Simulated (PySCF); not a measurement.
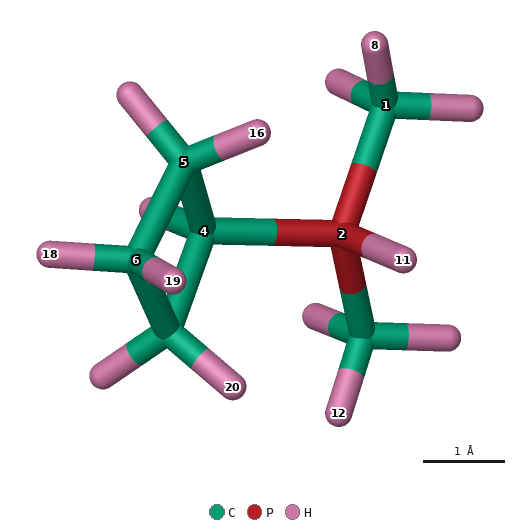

Figure 1. The structure (stick view, seen at a tilt; atoms are numbered from 1 in the order of the input). Bond lengths as drawn: C–C 1.54 Å, C–H 1.09 Å, C–P 1.80 to 1.81 Å and H–P 1.38 Å.

C6H14P (charge +1): excited-state calculation

The run: excited-state calculation of C6H14P, charge +1, SMILES C[PH+](C)C1CCC1. Method and program: TDDFT PBE0/def2-SVPD, vertical, gas phase, core orbitals frozen in the response (PySCF 2.14.0).

The geometry comes from this level: GFN2-xTB.

## The input
```
{"job": {"kind": "uv", "xc": "PBE0", "basis": "def2-SVPD", "nstates": 6, "ntriplets": 2}, "charge": 1, "multiplicity": 1}
C     -2.036706    -1.409995     0.288471
P     -1.068070     0.109423     0.208900
C     -1.948306     1.383001    -0.716640
C      0.594436    -0.180903    -0.452954
C      1.504439    -1.045654     0.445594
C      2.544557     0.085738     0.458457
C      1.568111     1.006191    -0.291025
H     -1.507931    -2.159083     0.878016
H     -3.006185    -1.208880     0.744686
H     -2.189517    -1.794095    -0.721283
H     -0.903429     0.567911     1.500810
H     -1.367447     2.305317    -0.729354
H     -2.099501     1.043351    -1.742430
H     -2.918305     1.572895    -0.256829
H      0.504510    -0.546399    -1.479507
H      1.084884    -1.257560     1.429390
H      1.836633    -1.978460    -0.001492
H      3.439197    -0.146795    -0.111633
H      2.837911     0.430695     1.445527
H      1.179743     1.817646     0.325142
H      1.942056     1.422600    -1.222318
```

The first line tells a small driver script what to run in PySCF; the rest is the geometry in Å.

Hardware: 1 CPU thread, shared host.

Launched with:
```bash
OMP_NUM_THREADS=1 python <driver script> task.json out
```

## What the program printed
```
coarse grid: 16824 points
cycle   1  E = -577.3721125602  dE =  9.114e-01  |g| = 4.212e-01  |ddm| = 6.821e+00
cycle   2  E = -577.3629533318  dE =  9.159e-03  |g| = 4.647e-01  |ddm| = 1.934e+00
cycle   3  E = -577.4203170506  dE = -5.736e-02  |g| = 4.209e-02  |ddm| = 9.948e-01
cycle   4  E = -577.4206476188  dE = -3.306e-04  |g| = 1.940e-02  |ddm| = 1.770e-01
cycle   5  E = -577.4207376237  dE = -9.000e-05  |g| = 4.989e-03  |ddm| = 4.401e-02
cycle   6  E = -577.4207444267  dE = -6.803e-06  |g| = 8.996e-04  |ddm| = 1.274e-02
final grid: 154384 points
cycle   7  E = -577.4941762700  dE = -4.530e-05  |g| = 9.394e-03  |ddm| = 1.835e-01
cycle   8  E = -577.4941687622  dE =  7.508e-06  |g| = 1.090e-02  |ddm| = 3.234e-02
cycle   9  E = -577.4941989119  dE = -3.015e-05  |g| = 6.680e-04  |ddm| = 1.903e-02
cycle  10  E = -577.4941990143  dE = -1.024e-07  |g| = 2.018e-04  |ddm| = 2.246e-03
cycle  11  E = -577.4941990249  dE = -1.058e-08  |g| = 4.185e-05  |ddm| = 4.124e-04
cycle  12  E = -577.4941990253  dE = -4.172e-10  |g| = 1.590e-05  |ddm| = 1.609e-04
```

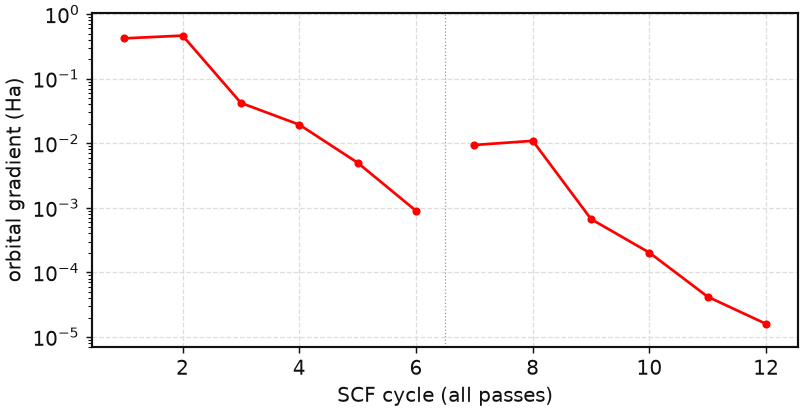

Figure 2. Convergence of the self-consistent field: orbital gradient against the SCF cycle. The dotted line marks the change from a coarse to the final integration grid. The first 6 cycles use a coarse grid, the final grid takes over at cycle 7, and the field converges after 12 cycles in all.

```
converged SCF energy = -577.4941990253

Static polarisability (au): isotropic 85.835, principal 71.005 86.403 100.097

Singlet excitations
state   eV       nm        f      main configurations
  1   8.0987    153.1   0.03863   H->L 0.68, H->L+1 0.26
  2   8.1656    151.8   0.00180   H->L+2 0.60, H-1->L+1 0.29
  3   8.1924    151.3   0.00013   H->L+1 0.63, H->L 0.21, H-2->L 0.10
  4   8.2099    151.0   0.01170   H-1->L 0.38, H-1->L+1 0.29, H->L+2 0.28
  5   8.2720    149.9   0.00911   H-2->L+1 0.75, H-2->L 0.19
  6   8.3009    149.4   0.00135   H-1->L 0.53, H-1->L+1 0.39

Triplet excitations (Tamm-Dancoff, eV): 7.7772 7.8960
```

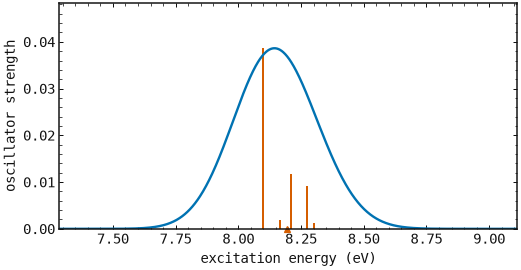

Figure 3. Computed excitations as sticks (degenerate states added up, dark ones marked on the axis), with a Gaussian envelope of 0.35 eV full width at half maximum, scaled to the tallest. Of the 6 states the lowest lies at 8.10 eV (f = 0.039); the strongest line is at 8.10 eV, or 153 nm (f = 0.039).

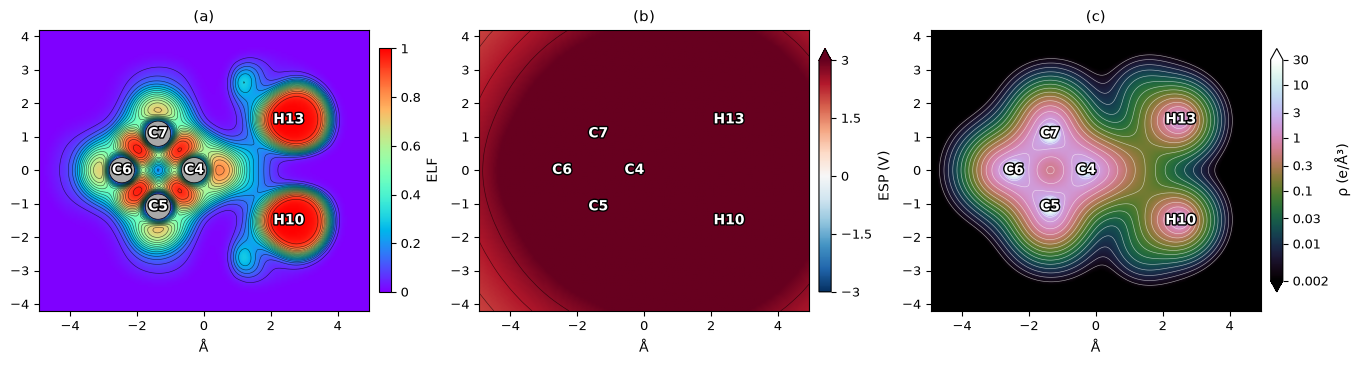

Figure 4. (a) ELF; (b) electrostatic potential; (c) electron density on the plane of atoms C5, C6 and C7. Grey discs, where drawn, cover atomic cores. Atoms in the plane: C and H. The potential has no marked negative region in this plane.

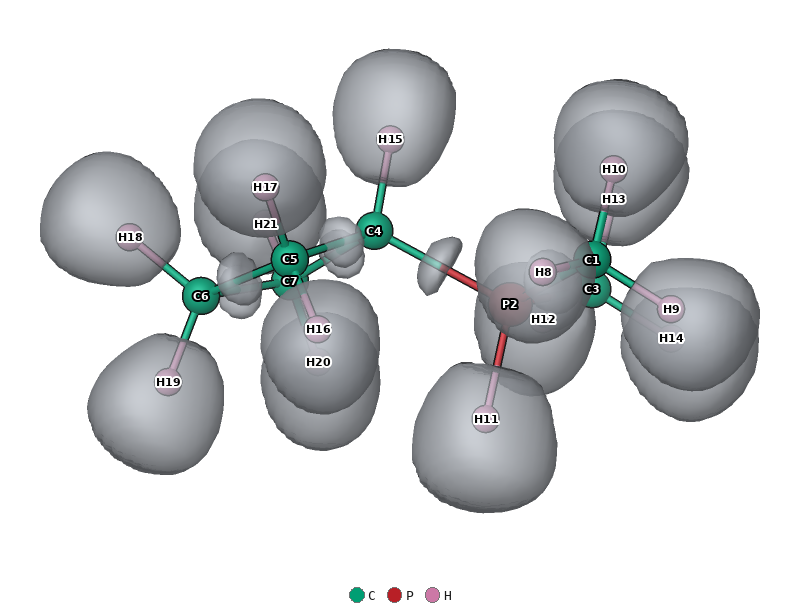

Figure 5. Isosurface of the ELF at 0.9 (grey), seen from the side. Core shells and regions of very low density are left out. The ELF exceeds this value in four regions between bonded C–C atoms (shared pairs), three regions between bonded C–P atoms (shared pairs) and 14 regions around hydrogen nuclei. Values along the shortest contacts: C–C (1.54 Å): the ELF peaks at about 0.95 between the atoms, which marks a shared electron pair.

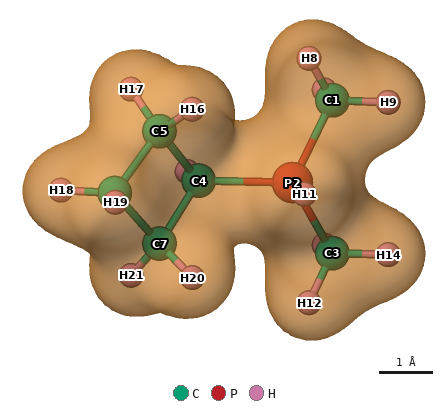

Figure 6. Isosurface of the electron density at 0.1 e/Å³ (orange), seen at a tilt. At this value the surface is in one piece. On the grid the lowest density along these lines, outside the cores, is 1.6 e/Å³ (C–C, 1.54 Å), 1.1 e/Å³ (C–P, 1.80 Å), 1.9 e/Å³ (C–H, 1.09 Å) and 1.2 e/Å³ (P–H, 1.38 Å).

## Summary

```json
{"quantity": "outcome", "value": "converged"}
{"quantity": "total energy", "value": "−577.494199 hartree"}
{"quantity": "HOMO", "value": "−12.94 eV"}
{"quantity": "LUMO", "value": "−3.72 eV"}
{"quantity": "mean polarisability", "value": "85.83 a.u."}
{"quantity": "lowest singlet excitation", "value": "8.10 eV"}
{"quantity": "wall time", "value": "49 s"}
{"quantity": "peak memory", "value": "1.1 GiB"}
```

Hardware used: one thread of AMD EPYC 7B13. The machine was shared with other jobs.
